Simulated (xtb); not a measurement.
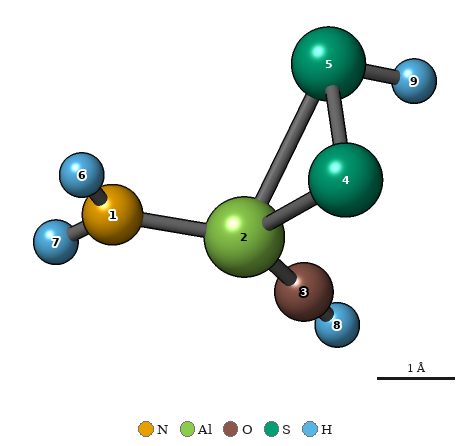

Figure 1. The structure (ball-and-stick view, seen at a tilt; atoms are numbered from 1 in the order of the input). Sticks mark near contacts. Bond lengths as drawn: Al–N 1.77 Å, Al–O 1.64 Å, Al–S 2.25 to 2.53 Å, H–N 1.01 Å, H–O 0.94 Å, H–S 1.34 Å and S–S 2.11 Å.

# AlNH4S2O: frequency calculation (part 1 of 2)

AlNH4S2O, computed with GFN2-xTB (xtb 6.7.1).

The geometry was optimised with GFN2-xTB.

### Input file (coord)
```
$coord
     -2.648602341753      1.800455462498      1.188448759777  n
     -0.330494201936     -0.548833158375      0.636308580684  al
     -0.523454136521     -3.313219019784     -0.746044976741  o
      3.520597564700      0.477193640990      2.120291609091  s
      3.205901473166      1.688262422479     -1.661485003293  s
     -2.353275942996      3.530102887107      1.938008627110  h
     -4.506713348314      1.579357505917      0.838225817100  h
     -0.667205602822     -4.916802814619     -1.518357146614  h
      4.303265433737     -0.296516926215     -2.795358472591  h
$end
```

### File xcontrol
```
$chrg 0
$spin 0
$hess
   step=0.005
$end
```

Run as:
```bash
xtb -I xcontrol --hess --gfn 2 -P 1 -- coord > coord.out 2> xtb.err
```

### Output
```
* xtb version 6.7.1
   ID    Z sym.   atoms
    1    7 n      1
    2   13 al     2
    3    8 o      3
    4   16 s      4, 5
    5    1 h      6-9

           -------------------------------------------------
          |                Calculation Setup                |
           -------------------------------------------------

          program call               : xtb -I xcontrol --hess --gfn 2 -P 1 -- coord
          coordinate file            : coord
          omp threads                :                     1

           -------------------------------------------------
          |                 G F N 2 - x T B                 |
           -------------------------------------------------

      * Hamiltonian:
        H0-scaling (s, p, d)           1.850000    2.230000    2.230000
        zeta-weighting                 0.500000
      * Dispersion:
        s8                             2.700000
        a1                             0.520000
        a2                             5.000000
        s9                             5.000000
      * Repulsion:
        kExp                           1.500000    1.000000
        rExp                           1.000000
      * Coulomb:
        alpha                          2.000000
        third order                    shell-resolved
        anisotropic                    true
        a3                             3.000000
        a5                             4.000000
        cn-shift                       1.200000
        cn-exp                         4.000000
        max-rad                        5.000000

          ...................................................
          :                      SETUP                      :
          :.................................................:
          :  # basis functions                  42          :
          :  # atomic orbitals                  39          :
          :  # shells                           17          :
          :  # electrons                        30          :
          :  max. iterations                   250          :
          :  Hamiltonian                  GFN2-xTB          :
          :  restarted?                      false          :
          :  GBSA solvation                  false          :
          :  PC potential                    false          :
          :  electronic temp.          300.0000000     K    :
          :  accuracy                    1.0000000          :
          :  -> integral cutoff          0.2500000E+02      :
          :  -> integral neglect         0.1000000E-07      :
          :  -> SCF convergence          0.1000000E-05 Eh   :
          :  -> wf. convergence          0.1000000E-03 e    :
          :  Broyden damping             0.4000000          :
          :  net charge                          0          :
          :  unpaired electrons                  0          :
          ...................................................

 iter      E             dE          RMSdq      gap      omega  full diag
   1    -16.7426123 -0.167426E+02  0.161E+01    2.66       0.0  T
   2    -16.8029288 -0.603165E-01  0.692E+00    3.10       1.0  T
   3    -16.8154278 -0.124990E-01  0.576E+00    2.90       1.0  T
   4    -16.8254668 -0.100391E-01  0.235E+00    2.88       1.0  T
   5    -16.8261709 -0.704092E-03  0.881E-01    2.91       1.0  T
   6    -16.8267528 -0.581891E-03  0.273E-01    2.93       1.0  T
   7    -16.8267644 -0.115716E-04  0.132E-01    2.92       1.0  T
   8    -16.8267621  0.229606E-05  0.592E-02    2.93       1.0  T
   9    -16.8267685 -0.640190E-05  0.165E-02    2.93       2.0  T
  10    -16.8267689 -0.431512E-06  0.805E-03    2.93       4.1  T
  11    -16.8267693 -0.323914E-06  0.288E-03    2.93      11.6  T
  12    -16.8267693 -0.436484E-07  0.810E-04    2.93      41.2  T
  13    -16.8267693  0.214197E-09  0.453E-04    2.93      73.5  T

   *** convergence criteria satisfied after 13 iterations ***

         #    Occupation            Energy/Eh            Energy/eV
      -------------------------------------------------------------
         1        2.0000           -0.7351139             -20.0035
       ...           ...                  ...                  ...
         9        2.0000           -0.4772289             -12.9861
        10        2.0000           -0.4758286             -12.9480
        11        2.0000           -0.4694375             -12.7740
        12        2.0000           -0.4304853             -11.7141
        13        2.0000           -0.3883667             -10.5680
        14        2.0000           -0.3762465             -10.2382
        15        2.0000           -0.3735272             -10.1642 (HOMO)
        16                         -0.2659734              -7.2375 (LUMO)
        17                         -0.2274232              -6.1885
        18                         -0.1739574              -4.7336
        19                         -0.0949700              -2.5843
        20                         -0.0636927              -1.7332
       ...                                ...                  ...
        39                          1.2314312              33.5089
      -------------------------------------------------------------
                  HL-Gap            0.1075538 Eh            2.9267 eV
             Fermi-level           -0.3197503 Eh           -8.7008 eV

 SCC (total)                   0 d,  0 h,  0 min,  0.009 sec
 SCC setup                      ...        0 min,  0.000 sec (  1.000%)
 Dispersion                     ...        0 min,  0.000 sec (  0.378%)
 classical contributions        ...        0 min,  0.000 sec (  0.145%)
 integral evaluation            ...        0 min,  0.001 sec ( 14.143%)
 iterations                     ...        0 min,  0.005 sec ( 54.257%)
 molecular gradient             ...        0 min,  0.003 sec ( 27.930%)
 printout                       ...        0 min,  0.000 sec (  2.060%)

         :::::::::::::::::::::::::::::::::::::::::::::::::::::
         ::                     SUMMARY                     ::
         :::::::::::::::::::::::::::::::::::::::::::::::::::::
         :: total energy             -16.713436277427 Eh    ::
         :: gradient norm              0.000054308498 Eh/a0 ::
         :: HOMO-LUMO gap              2.926688663854 eV    ::
         ::.................................................::
         :: SCC energy               -16.826757008562 Eh    ::
         :: -> isotropic ES            0.079739136781 Eh    ::
         :: -> anisotropic ES          0.001590486047 Eh    ::
         :: -> anisotropic XC          0.003145557849 Eh    ::
         :: -> dispersion             -0.006442610038 Eh    ::
         :: repulsion energy           0.113320731135 Eh    ::
         :: add. restraining           0.000000000000 Eh    ::
         :: total charge              -0.000000000000 e     ::
         :::::::::::::::::::::::::::::::::::::::::::::::::::::

           -------------------------------------------------
          |                Numerical Hessian                |
           -------------------------------------------------
step length          :   0.00500
SCC accuracy         :   0.30000
Hessian scale factor :   1.00000
frozen atoms in %    :   0.00000    0
RMS gradient         :   0.00005
estimated CPU  time      0.01 min

writing file <hessian>.

 projected vibrational frequencies (cm⁻¹)
eigval :       -0.00    -0.00    -0.00    -0.00     0.00     0.00
eigval :       77.62   141.81   149.24   170.11   205.55   238.34
eigval :      304.55   323.46   349.49   390.13   408.30   477.07
eigval :      537.01   743.17   748.10   949.90  1475.26  2314.34
eigval :     3446.56  3480.59  3791.86
           -------------------------------------------------
          |                Property Printout                |
           -------------------------------------------------

    * Orbital Energies and Occupations

         #    Occupation            Energy/Eh            Energy/eV
      -------------------------------------------------------------
         1        2.0000           -0.7351133             -20.0035
       ...           ...                  ...                  ...
         3        2.0000           -0.6821355             -18.5619
         4        2.0000           -0.5958380             -16.2136
         5        2.0000           -0.5760689             -15.6756
         6        2.0000           -0.5157796             -14.0351
         7        2.0000           -0.5076750             -13.8145
         8        2.0000           -0.4829518             -13.1418
         9        2.0000           -0.4772287             -12.9861
        10        2.0000           -0.4758279             -12.9479
        11        2.0000           -0.4694371             -12.7740
        12        2.0000           -0.4304847             -11.7141
        13        2.0000           -0.3883672             -10.5680
        14        2.0000           -0.3762460             -10.2382
        15        2.0000           -0.3735262             -10.1642 (HOMO)
        16                         -0.2659727              -7.2375 (LUMO)
        17                         -0.2274191              -6.1884
        18                         -0.1739568              -4.7336
        19                         -0.0949666              -2.5842
        20                         -0.0636908              -1.7331
        21                         -0.0501981              -1.3660
        22                         -0.0315969              -0.8598
        23                         -0.0295357              -0.8037
        24                         -0.0239186              -0.6509
        25                          0.0105801               0.2879
        26                          0.0348795               0.9491
       ...                                ...                  ...
        39                          1.2314345              33.5090
      -------------------------------------------------------------
                  HL-Gap            0.1075536 Eh            2.9267 eV
             Fermi-level           -0.3197495 Eh           -8.7008 eV
```

Run time: the xtb run behind this (9 atoms in its input) took 0.48 s (wall time) on one thread of Intel Xeon at 2.7 GHz. The host was shared with other jobs.
